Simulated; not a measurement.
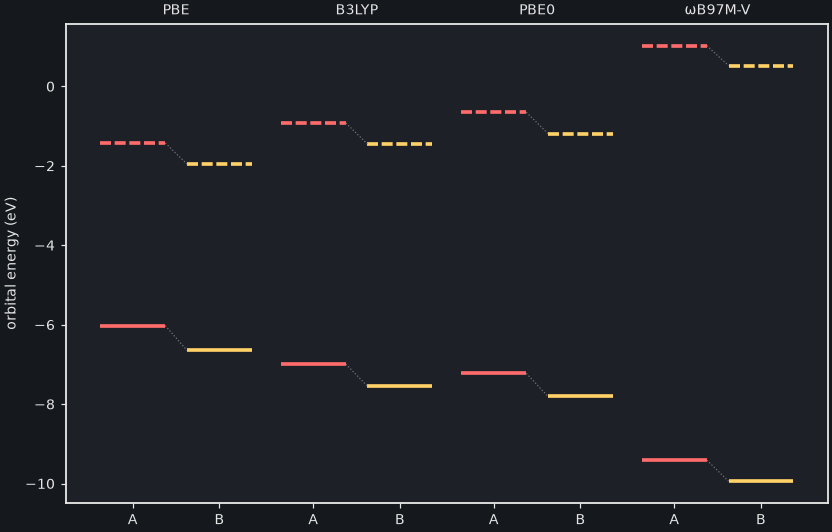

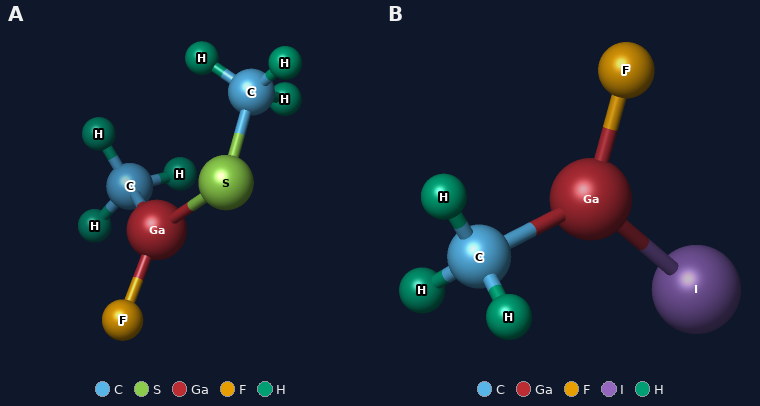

One change: A, C₂H₆FGaS (SMILES C[S][Ga]([CH3])[F]), becomes B, CH₃FGaI (SMILES [CH3][Ga]([F])[I]). CH₃S (bound through S) on Ga is replaced by I. HOMO (solid) and LUMO (dashed) computed in def2-TZVPP at PBE0-D4/def2-TZVP geometries, both minima by their frequencies, gas phase. Empty levels above zero depend strongly on the basis.

What does the change do to HOMO and LUMO?

PBE: the HOMO falls by 0.62 eV, the LUMO falls by 0.53 eV, and the separation goes from 4.60 to 4.69 eV. B3LYP: the HOMO falls by 0.56 eV, the LUMO falls by 0.53 eV, and the separation goes from 6.07 to 6.10 eV. PBE0: the HOMO falls by 0.58 eV, the LUMO falls by 0.54 eV, and the separation goes from 6.57 to 6.62 eV. ωB97M-V: the HOMO falls by 0.53 eV, the LUMO falls by 0.50 eV, and the separation goes from 10.44 to 10.46 eV.

Do the functionals agree on the effect?

They agree on the direction for both levels; the HOMO shift lies between −0.62 and −0.53 eV and the LUMO shift between −0.54 and −0.50 eV, while the separations themselves differ by up to 5.8 eV between functionals.

Known limits of this run: core potentials past krypton; spin-orbit coupling is left out, and with I it can shift these values; one conformer of each flexible molecule.
